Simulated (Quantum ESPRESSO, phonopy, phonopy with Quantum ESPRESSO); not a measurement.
# SiC (F-43m): phonons against volume, part 2 of 3

Which modes of SiC drive its thermal expansion?

Quantum ESPRESSO 7.5; DFT LDA, scalar-relativistic, plane waves, GBRV ultrasoft pseudopotentials.

So far. Step 13 (Self-consistent run, V/V0 0.985): The run ends at a pressure of 3.56 GPa. Step 14 (Born charges and dielectric tensor): The Born charges sum to zero within 0.0025 e; the rest is removed before use. Acoustic frequencies in this log differ from zero by the error of the sum rule, which ph.x does not impose.

## 15. Forces on a displaced cell

System of this step: SiC. The cell holds 54 atoms: 27 Si and 27 C. Its edges and angles: a = 9.135 Å, b = 9.135 Å, c = 9.135 Å, α = 60.0°, β = 60.0°, γ = 60.0°. It derives from SiC, repeated 3×3×3.

File disp-00001.in:

```
 &control
    calculation='scf',
    prefix='x',
    outdir='./tmp',
    pseudo_dir='./pseudo',
    tprnfor=.true.,
    disk_io='none',
 /
 &system
    ibrav=0,
    nat=54,
    ntyp=2,
    ecutwfc=45.0,
    ecutrho=270.0,
    occupations='fixed',
    nbnd=110,
 /
 &electrons
    conv_thr=1.0d-11,
    mixing_beta=0.7,
    electron_maxstep=100,
 /
ATOMIC_SPECIES
 Si     28.0850  Si.upf
 C      12.0110  C.upf
CELL_PARAMETERS angstrom
     0.000000000    6.459724328    6.459724328
     6.459724328    0.000000000    6.459724328
     6.459724328    6.459724328    0.000000000
ATOMIC_POSITIONS crystal
 Si     0.002189279   0.000000000   0.000000000
 Si     0.333333333   0.000000000   0.000000000
 Si     0.666666667   0.000000000   0.000000000
 Si     0.000000000   0.333333333   0.000000000
 Si     0.333333333   0.333333333   0.000000000
 Si     0.666666667   0.333333333   0.000000000
 Si     0.000000000   0.666666667   0.000000000
 Si     0.333333333   0.666666667   0.000000000
[... 42 atom lines left out ...]
 C      0.750000000   0.416666667   0.750000000
 C      0.083333333   0.750000000   0.750000000
 C      0.416666667   0.750000000   0.750000000
 C      0.750000000   0.750000000   0.750000000
K_POINTS automatic
 3 3 3 0 0 0
```

On the command line:

```sh
$ OMP_NUM_THREADS=1 mpirun -n 4 pw.x -nk 4 -in disp-00001.in > disp-00001.out
```

Wall time 10 min (4 MPI ranks of Arm Neoverse V1, shared host).

## 16. Lattice dynamics at this volume, V/V0 0.985

This step: DFT LDA, scalar-relativistic, plane waves, GBRV ultrasoft pseudopotentials (phonopy with Quantum ESPRESSO 4.10.0 / 7.5).

The job ended after 10 min (8 threads; 81 min of CPU time).

Phonopy, LO-TO term from ph.x's tensors. The phonon branches at the labelled points (cm⁻¹):

| point | branch 1 | branch 2 | branch 3 | branch 4 | branch 5 | branch 6 |
| --- | --- | --- | --- | --- | --- | --- |
| Γ | 0 | 0 | 0 | 813 | 813 | 990 |
| X | 372 | 372 | 633 | 789 | 789 | 867 |
| U | 354 | 450 | 576 | 781 | 781 | 876 |
| jump to K | 354 | 450 | 576 | 781 | 781 | 876 |
| Γ | 0 | 0 | 0 | 813 | 813 | 990 |
| L | 267 | 267 | 619 | 788 | 788 | 863 |
| W | 402 | 441 | 559 | 770 | 795 | 872 |
| X | 372 | 372 | 633 | 789 | 789 | 867 |

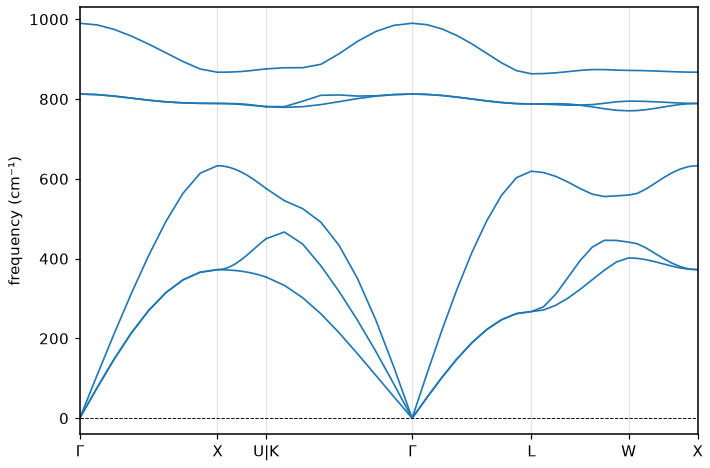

Phonon branches along the path.

No mode is imaginary beyond numerical noise along the path. The highest zone-centre mode (no LO–TO term) moved by +1.7 % for a volume change of -1.5 %.

The time given is that of the 2 pw.x runs on displaced cells behind this step.

## 17. Ground state at this cell, V/V0 1.03

This step: DFT LDA, scalar-relativistic, plane waves, GBRV ultrasoft pseudopotentials (Quantum ESPRESSO 7.5).

System of this step: SiC. The structure is cubic, space group F-43m (No. 216). The conventional cell has a = 4.371 Å, b = 4.371 Å, c = 4.371 Å, α = 90.00°, β = 90.00°, γ = 90.00°. Nearest to Si lie 4 C at 1.89 Å. Nearest to C lie 4 Si at 1.89 Å. Farther neighbours are not listed.

File scf.in:

```
 &control
    calculation='scf',
    prefix='x',
    outdir='./tmp',
    pseudo_dir='./pseudo',
    tprnfor=.true.,
    tstress=.true.,
 /
 &system
    ibrav=0,
    nat=2,
    ntyp=2,
    ecutwfc=45.0,
    ecutrho=270.0,
    occupations='fixed',
    nbnd=6,
 /
 &electrons
    conv_thr=1.0d-12,
    mixing_beta=0.7,
    electron_maxstep=100,
 /
ATOMIC_SPECIES
 Si     28.0850  Si.upf
 C      12.0110  C.upf
CELL_PARAMETERS angstrom
     0.000000000    2.185544874    2.185544874
     2.185544874    0.000000000    2.185544874
     2.185544874    2.185544874    0.000000000
ATOMIC_POSITIONS crystal
 Si     0.000000000   0.000000000   0.000000000
 C      0.250000000   0.250000000   0.250000000
K_POINTS automatic
 12 12 12 0 0 0
```

On the command line:

```sh
$ OMP_NUM_THREADS=1 mpirun -n 8 pw.x -nk 8 -in scf.in > scf.out
```

Run time: 2 s. Hardware: 8 MPI ranks; 15 s of CPU time.

The run ends at a pressure of -6.40 GPa.

## 18. Zone-centre response

File ph.in:

```
phonons
 &inputph
    prefix='x',
    outdir='./tmp',
    fildyn='x.dyn',
    tr2_ph=1.0d-18,
    epsil=.true.,
 /
0.000000000 0.000000000 0.000000000
```

scf.in is that of step 17.

On the command line:

```sh
$ OMP_NUM_THREADS=1 mpirun -n 8 ph.x -nk 8 -in ph.in > ph.out
```

Run time: 15 s. Hardware: 8 MPI ranks; 2 min of CPU time.

ε∞:

```
7.00 0.00 0.00
0.00 7.00 0.00
0.00 0.00 7.00
```

The Born charges sum to zero within 0.0023 e; the rest is removed before use. Acoustic frequencies in this log differ from zero by the error of the sum rule, which ph.x does not impose.

## 19. Forces on a displaced cell

System of this step: SiC. The cell holds 54 atoms: 27 Si and 27 C. Cell: a = 9.272 Å, b = 9.272 Å, c = 9.272 Å, α = 60.0°, β = 60.0°, γ = 60.0°. It derives from SiC, repeated 3×3×3.

Edit disp-00001.in of step 15 so:

```diff
@@ -26,7 +26,7 @@
 CELL_PARAMETERS angstrom
-     0.000000000    6.459724328    6.459724328
-     6.459724328    0.000000000    6.459724328
-     6.459724328    6.459724328    0.000000000
+     0.000000000    6.556634623    6.556634623
+     6.556634623    0.000000000    6.556634623
+     6.556634623    6.556634623    0.000000000
 ATOMIC_POSITIONS crystal
- Si     0.002189279   0.000000000   0.000000000
+ Si     0.002156920   0.000000000   0.000000000
  Si     0.333333333   0.000000000   0.000000000
```

On the command line:

```sh
$ OMP_NUM_THREADS=1 mpirun -n 4 pw.x -nk 4 -in disp-00001.in > disp-00001.out
```

Wall time 11 min (4 MPI ranks).

## 20. Lattice dynamics at this volume, V/V0 1.03

This step: DFT LDA, scalar-relativistic, plane waves, GBRV ultrasoft pseudopotentials (phonopy with Quantum ESPRESSO 4.10.0 / 7.5).

The job ended after 11 min (8 threads; 89 min of CPU time).

Phonopy, LO-TO term from ph.x's tensors. The phonon branches at the labelled points (cm⁻¹):

| point | branch 1 | branch 2 | branch 3 | branch 4 | branch 5 | branch 6 |
| --- | --- | --- | --- | --- | --- | --- |
| Γ | 0 | 0 | 0 | 772 | 772 | 944 |
| X | 368 | 368 | 610 | 740 | 740 | 824 |
| U | 352 | 439 | 553 | 733 | 736 | 829 |
| jump to K | 352 | 439 | 553 | 733 | 736 | 829 |
| Γ | 0 | 0 | 0 | 772 | 772 | 944 |
| L | 268 | 268 | 593 | 743 | 743 | 820 |
| W | 391 | 437 | 536 | 728 | 745 | 825 |
| X | 368 | 368 | 610 | 740 | 740 | 824 |

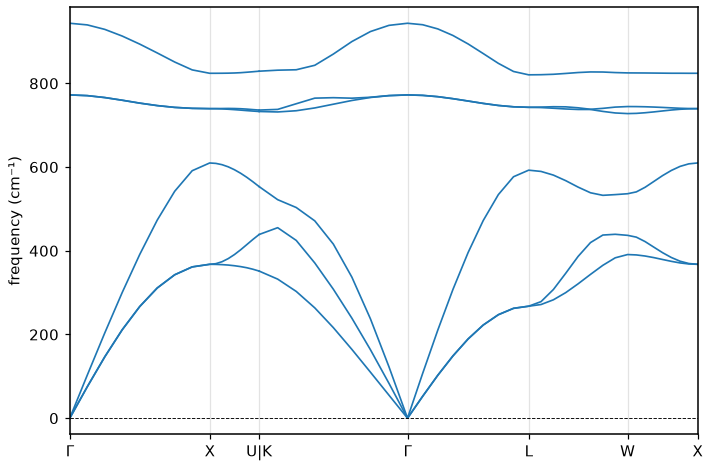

Phonon branches along the path.

No mode is imaginary beyond numerical noise along the path. The highest zone-centre mode (no LO–TO term) moved by -3.3 % for a volume change of +3.0 %.

The time given is that of the 2 pw.x runs on displaced cells behind this step.

## 21. Self-consistent run, V/V0 0.97

This step: DFT LDA, scalar-relativistic, plane waves, GBRV ultrasoft pseudopotentials (Quantum ESPRESSO 7.5).

System of this step: SiC. It takes space group F-43m (No. 216, cubic). The conventional cell has a = 4.285 Å, b = 4.285 Å, c = 4.285 Å, α = 90.00°, β = 90.00°, γ = 90.00°. Nearest to Si lie 4 C at 1.86 Å. Nearest to C lie 4 Si at 1.86 Å. Farther neighbours are not listed.

Edit scf.in of step 18 so:

```diff
@@ -26,5 +26,5 @@
 CELL_PARAMETERS angstrom
-     0.000000000    2.185544874    2.185544874
-     2.185544874    0.000000000    2.185544874
-     2.185544874    2.185544874    0.000000000
+     0.000000000    2.142255326    2.142255326
+     2.142255326    0.000000000    2.142255326
+     2.142255326    2.142255326    0.000000000
 ATOMIC_POSITIONS crystal
```

On the command line:

```sh
$ OMP_NUM_THREADS=1 mpirun -n 8 pw.x -nk 8 -in scf.in > scf.out
```

Wall time 1.9 s (8 MPI ranks); 14 s of CPU time.

The run ends at a pressure of 7.39 GPa.

## 22. Born charges and dielectric tensor

ph.in is that of step 18.

scf.in is that of step 21.

On the command line:

```sh
$ OMP_NUM_THREADS=1 mpirun -n 8 ph.x -nk 8 -in ph.in > ph.out
```

Run time: 15 s. Hardware: 8 MPI ranks.

ε∞:

```
6.85 0.00 0.00
0.00 6.85 0.00
0.00 0.00 6.85
```

The Born charges sum to zero within 0.0025 e; the rest is removed before use. Acoustic frequencies in this log differ from zero by the error of the sum rule, which ph.x does not impose.

## 23. A displaced supercell

System of this step: SiC. The cell holds 54 atoms: 27 Si and 27 C. Its edges and angles: a = 9.089 Å, b = 9.089 Å, c = 9.089 Å, α = 60.0°, β = 60.0°, γ = 60.0°. It derives from SiC, repeated 3×3×3.

Edit disp-00001.in of step 19 so:

```diff
@@ -26,7 +26,7 @@
 CELL_PARAMETERS angstrom
-     0.000000000    6.556634623    6.556634623
-     6.556634623    0.000000000    6.556634623
-     6.556634623    6.556634623    0.000000000
+     0.000000000    6.426765978    6.426765978
+     6.426765978    0.000000000    6.426765978
+     6.426765978    6.426765978    0.000000000
 ATOMIC_POSITIONS crystal
- Si     0.002156920   0.000000000   0.000000000
+ Si     0.002200506   0.000000000   0.000000000
  Si     0.333333333   0.000000000   0.000000000
```

On the command line:

```sh
$ OMP_NUM_THREADS=1 mpirun -n 4 pw.x -nk 4 -in disp-00001.in > disp-00001.out
```

Elapsed: 11 min, on 4 MPI ranks; 42 min of CPU time.

## 24. Lattice dynamics at this volume, V/V0 0.97

This step: DFT LDA, scalar-relativistic, plane waves, GBRV ultrasoft pseudopotentials (phonopy with Quantum ESPRESSO 4.10.0 / 7.5).

Run time: 11 min. Hardware: 8 threads.

No mode is imaginary beyond numerical noise along the path. The highest zone-centre mode (no LO–TO term) moved by +3.5 % for a volume change of -3.0 %.

The time given is that of the 2 pw.x runs on displaced cells behind this step.

## 25. Self-consistent run, V/V0 1.05

This step: DFT LDA, scalar-relativistic, plane waves, GBRV ultrasoft pseudopotentials (Quantum ESPRESSO 7.5).

System of this step: SiC. It takes space group F-43m (No. 216, cubic). Conventional cell: a = 4.399 Å, b = 4.399 Å, c = 4.399 Å, α = 90.00°, β = 90.00°, γ = 90.00°. Nearest to Si lie 4 C at 1.90 Å. Nearest to C lie 4 Si at 1.90 Å. Farther neighbours are not listed.

Edit scf.in of step 22 so:

```diff
@@ -26,5 +26,5 @@
 CELL_PARAMETERS angstrom
-     0.000000000    2.142255326    2.142255326
-     2.142255326    0.000000000    2.142255326
-     2.142255326    2.142255326    0.000000000
+     0.000000000    2.199600212    2.199600212
+     2.199600212    0.000000000    2.199600212
+     2.199600212    2.199600212    0.000000000
 ATOMIC_POSITIONS crystal
```

On the command line:

```sh
$ OMP_NUM_THREADS=1 mpirun -n 8 pw.x -nk 8 -in scf.in > scf.out
```

Elapsed: 1.9 s, on 8 MPI ranks; 15 s of CPU time.

The run ends at a pressure of -10.18 GPa.

## 26. Zone-centre response

ph.in is that of step 22.

scf.in is that of step 25.

On the command line:

```sh
$ OMP_NUM_THREADS=1 mpirun -n 8 ph.x -nk 8 -in ph.in > ph.out
```

Elapsed: 15 s, on 8 MPI ranks; 2 min of CPU time.

ε∞:

```
7.06 0.00 0.00
0.00 7.06 0.00
0.00 0.00 7.06
```

The Born charges sum to zero within 0.0023 e; the rest is removed before use. Acoustic frequencies in this log differ from zero by the error of the sum rule, which ph.x does not impose.

## 27. Forces on a displaced cell

System of this step: SiC. The cell holds 54 atoms: 27 Si and 27 C. Its edges and angles: a = 9.332 Å, b = 9.332 Å, c = 9.332 Å, α = 60.0°, β = 60.0°, γ = 60.0°. It derives from SiC, repeated 3×3×3.

Edit disp-00001.in of step 23 so:

```diff
@@ -26,7 +26,7 @@
 CELL_PARAMETERS angstrom
-     0.000000000    6.426765978    6.426765978
-     6.426765978    0.000000000    6.426765978
-     6.426765978    6.426765978    0.000000000
+     0.000000000    6.598800635    6.598800635
+     6.598800635    0.000000000    6.598800635
+     6.598800635    6.598800635    0.000000000
 ATOMIC_POSITIONS crystal
- Si     0.002200506   0.000000000   0.000000000
+ Si     0.002143137   0.000000000   0.000000000
  Si     0.333333333   0.000000000   0.000000000
```

On the command line:

```sh
$ OMP_NUM_THREADS=1 mpirun -n 4 pw.x -nk 4 -in disp-00001.in > disp-00001.out
```

Elapsed: 11 min, on 4 MPI ranks.

## 28. Lattice dynamics at this volume, V/V0 1.05

This step: DFT LDA, scalar-relativistic, plane waves, GBRV ultrasoft pseudopotentials (phonopy with Quantum ESPRESSO 4.10.0 / 7.5).

Run time: 11 min. Hardware: 8 threads.

No mode is imaginary beyond numerical noise along the path. The highest zone-centre mode (no LO–TO term) moved by -5.4 % for a volume change of +5.0 %.

The time given is that of the 2 pw.x runs on displaced cells behind this step.

## 29. Mode Grüneisen parameters

This step: DFT LDA, scalar-relativistic, plane waves, GBRV ultrasoft pseudopotentials (phonopy 4.10.0).

This step gave:

```
share of modes with a negative Grüneisen parameter : 0.049
```

Mean Grüneisen, by row:

| T (K) | heat-capacity-weighted mean | root mean square |
| --- | --- | --- |
| 50 | 0.109 | 0.344 |
| 100 | 0.248 | 0.412 |
| 200 | 0.517 | 0.693 |
| 300 | 0.679 | 0.84 |
| 500 | 0.793 | 0.933 |
| 800 | 0.837 | 0.966 |

The mean mode Grueneisen parameter by wavenumber:

| wavenumber (cm⁻¹) | mean mode Grueneisen parameter |
| --- | --- |
| 16 | - |
| 114 | -0.01 |
| 211 | 0.116 |
| 340 | 0.303 |
| 438 | 0.567 |
| 535 | 0.928 |
| 632 | 0.836 |
| 762 | 1.35 |
| 859 | 1.18 |
| 956 | 1.07 |

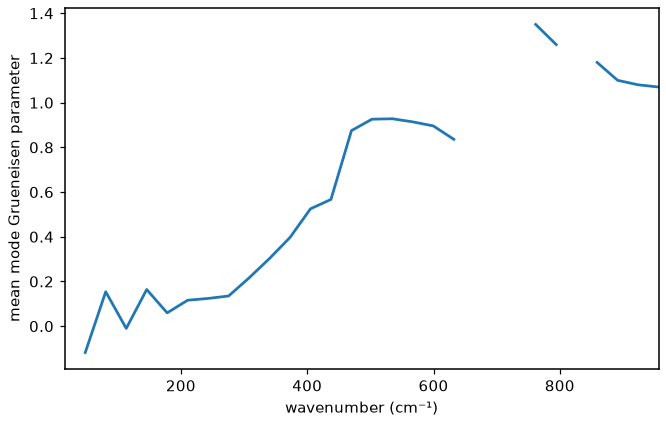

Mean mode Grueneisen parameter, plotted against wavenumber.

Volume series, by row:

| V/V0 | V (Å³/atom) | pressure (GPa) | E - E0 (meV/atom) | gap (eV) | zero-point energy (meV/atom) | lowest on the path (cm⁻¹) | highest at Gamma without the LO-TO term (cm⁻¹) |
| --- | --- | --- | --- | --- | --- | --- | --- |
| 0.97 | 9.831 | 7.392 | 7.1 | 1.274 | 114.6 | 0 | 826.8 |
| 0.985 | 9.983 | 3.557 | 1.812 | 1.288 | 112.8 | 0 | 812.6 |
| 1 | 10.14 | -0.008 | 0 | 1.301 | 111.1 | 0 | 798.8 |
| 1.015 | 10.29 | -3.323 | 1.483 | 1.314 | 109.4 | 0 | 785.4 |
| 1.03 | 10.44 | -6.405 | 6.006 | 1.325 | 107.7 | 0 | 772.4 |
| 1.05 | 10.64 | -10.18 | 16.36 | 1.341 | 105.6 | 0 | 755.7 |

The optical frequency at Gamma without the LO-TO term, mode 4 by V/V0:

| V/V0 | optical frequency at Gamma without the LO-TO term, mode 4 (cm⁻¹) |
| --- | --- |
| 0.9700 | 827 |
| 0.9850 | 813 |
| 1.0000 | 799 |
| 1.0150 | 785 |
| 1.0300 | 772 |
| 1.0500 | 756 |

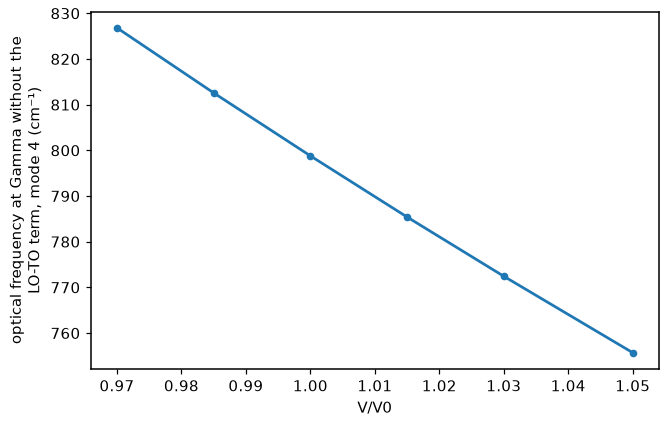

Optical frequency at Gamma without the LO-TO term, mode 4, plotted against V/V0.

[end of part 2 of 3]

[Logs are printed without paths, hosts, clocks, repeated set-up lines and the standing remarks that a program may print on its own settings, such as how far it seeks lower states.]

[Hosts, paths, dates, database ids (printed as entryN), source tags and the programs' standing remarks are cut or masked in the printed files.]

[A step with changed settings may run another functional than the one named; its input shows which.]

[Of the runs on displaced cells, only some may be shown.]
